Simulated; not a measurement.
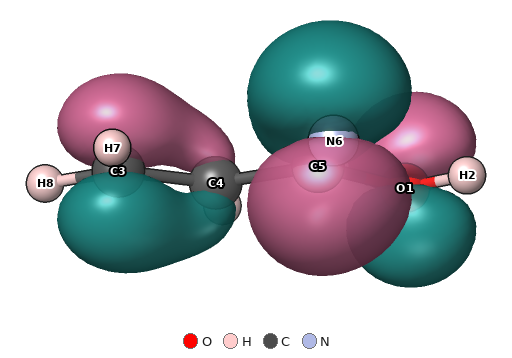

The picture shows: C3H4NO (charge −1). The HOMO−1 at ±0.1 Å⁻³ᐟ² (teal and pink are the two phases), seen from one side.

Geometry: PBE0-D4/def2-TZVPD; the highest occupied orbital lies above zero, a sign that basis and functional describe the outermost electron poorly.

The calculation used RKS PBE0-D4/def2-TZVPPD.

```tsv
atom	x (Å)	y (Å)	z (Å)
O	-1.3521	-0.0156	-1.5472
H	-1.7632	-0.8215	-1.8831
C	1.0611	0.4286	1.1440
C	0.1998	0.5506	0.1369
C	-0.5077	-0.6075	-0.4796
N	-0.4572	-1.8028	-0.2210
H	1.2667	-0.5607	1.5446
H	1.5635	1.2894	1.5754
H	-0.0109	1.5397	-0.2700
```

**What is the character of this orbital?**

Its weight (Hirshfeld) is mainly on N6 (about 40 %), C5 (about 20 %), O1 (about 20 %) and C3 (about 10 %); it changes sign across the molecular plane (π type); π-bonding across C5–N6; π-antibonding (a node) across O1–C5. Its energy is −1.49 eV.

Run time: the PBE0-D4/def2-TZVPPD run behind this (9 atoms in its input) took 2.8 s on 4 threads of Arm Neoverse V1. Launch command: `dft run in.yaml --threads 4 --pin off --events-out ev --progress --plain --max-ram 9574MiB`. The host was shared with other jobs. The program was a development build.
